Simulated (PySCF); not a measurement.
**ClH$_{3}$Sn, SMILES `Cl[SnH3]`: what the electrons do**

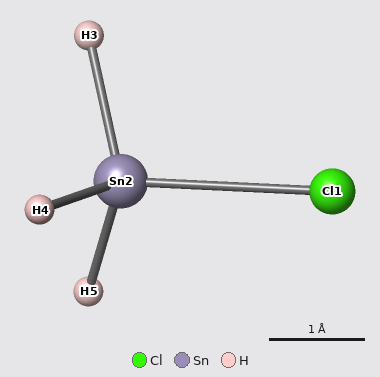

The molecule, with its atoms numbered as below. No frequency check shows the geometry to be a minimum.

Coordinates in Å:

```
Cl1     -1.7493    0.0000   -0.0001
Sn2      0.5315    0.0000    0.0000
H3       1.0534    1.3703    0.8081
H4       1.0562    0.0147   -1.5890
H5       1.0534   -1.3850    0.7826
```

### 1. Bonding charge

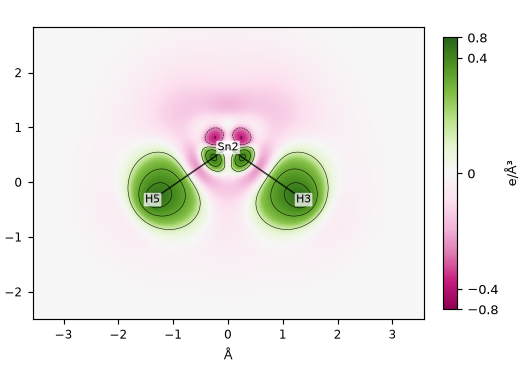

Deformation density (molecule less spherical, spin-averaged free atoms) in the plane of Sn2, H3 and H5; colour scale in e/Å³, logarithmic beyond ±0.1; green: gain, pink: loss.

Method: B3LYP/def2-SVPD; geometry: GFN2-xTB; program: PySCF. Core potentials replace the inner electrons of Sn; spin–orbit coupling isn't included.

Describe the bonding that the map shows.

Answer. Sn2–H3 and Sn2–H5: +0.19 e/Å³ at the bond critical point (bond length 1.67 Å). In all, 1.1 electrons gather in the regions of gain relative to the promolecule.

Where do the Hirshfeld charges lie?

Answer. The highest Hirshfeld charge is on Sn2 (+0.47 e), the lowest on Cl1 (−0.22 e).

| atom | charge (e) |
| --- | --- |
| Cl1 | −0.22 |
| Sn2 | +0.47 |
| H3 | −0.08 |
| H4 | −0.08 |
| H5 | −0.08 |

### 2. Bond critical points

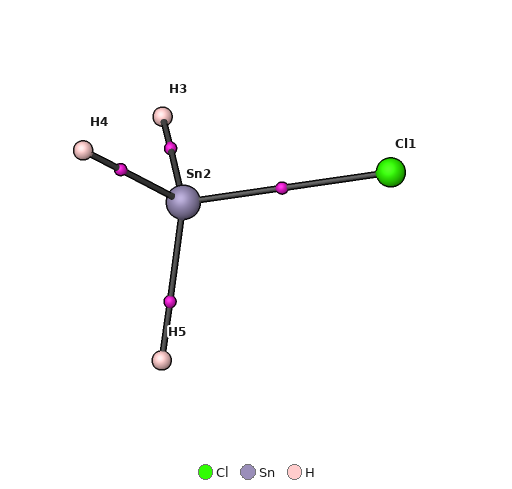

Molecular graph of the electron density (QTAIM): bond paths, bond critical points (magenta), ring points (cyan, if any); weak paths are dashed.

How many critical points of each kind are there, and does the count close?

Answer. 5 nuclei, 4 bond, 0 ring and 0 cage critical points: 5 − 4 + 0 − 0 = 1, as the Poincaré–Hopf relation requires.

Tabulate density, Laplacian, ellipticity and energy density at the bond critical points (atomic units).

Answer.
```
            bond  length (Å)  ρ (a.u.)  ∇²ρ (a.u.)     ε  H (a.u.)
Sn2–H4 (3 alike)       1.673     0.117       +0.15  0.02    −0.052
         Cl1–Sn2       2.281     0.087       +0.26  0.00    −0.020
```

What kind of interaction is Cl1–Sn2?

Answer. Polar or intermediate (positive Laplacian, negative energy density H): ρ = 0.087, ∇²ρ = +0.26, H = −0.020 a.u.

### 3. Electrostatic potential

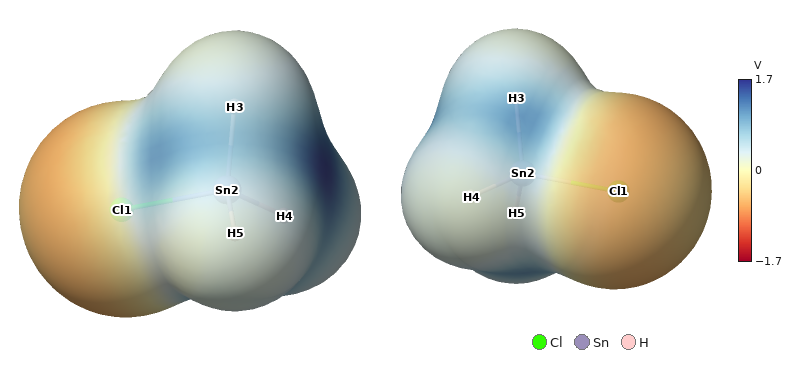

Electrostatic potential on the surface of electron density 0.001 a.u. (back view left, front view right).

Where are the extremes of the potential on the surface?

Answer. Highest: 1.67 V, near Sn2 (2.14 Å), H5 (2.15 Å) and H4 (2.27 Å). Further maxima include 1.14 V, about equally far (2.2 Å) from Sn2, H4 and H5, and at like points elsewhere; −0.30 V, 2.0 Å from Cl1. Lowest: −0.61 V, 2.1 Å from Cl1, and at like points elsewhere. Further minima include 0.18 V, 1.5 Å from H4; 0.18 V, 1.5 Å from H3. The surface is sampled at points, so like sites can differ by a few per cent and only the strongest of them is named.

What volume does the surface enclose, and what is the dipole moment?

Answer. About 93 Å³; the dipole moment is 2.1 D.

### 4. In an electric field

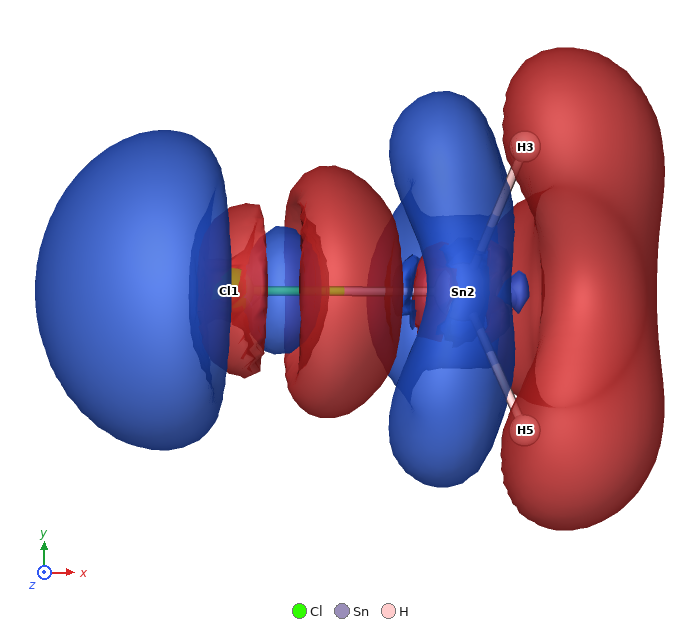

Change of the electron density in a uniform field of 0.21 V/Å, surfaces at ±0.0008 e/Å³ (blue: gain, red: loss).

PySCF calculation, B3LYP/def2-SVPD, gas phase; geometry: GFN2-xTB. Core potentials replace the inner electrons of Sn; spin–orbit coupling isn't included.

Along which Cartesian direction does the field point?

Answer. Along +x: electrons gather on the −x side, against the field.

How large is the response?

Answer. The induced dipole is 0.63 D (along the field); α along this axis, from the fields in both directions, is 62 bohr³ (9.2 Å³).

Which atoms gain and lose the most charge?

Answer. Electrons gather most on Cl1 (Hirshfeld charge changes by −0.025 e) and leave Sn2 most (+0.008 e); 0.049 electrons are displaced in all.

The PySCF runs shown took 6.4 s and 12 s on 1 thread of Arm Neoverse V1, on a shared host.
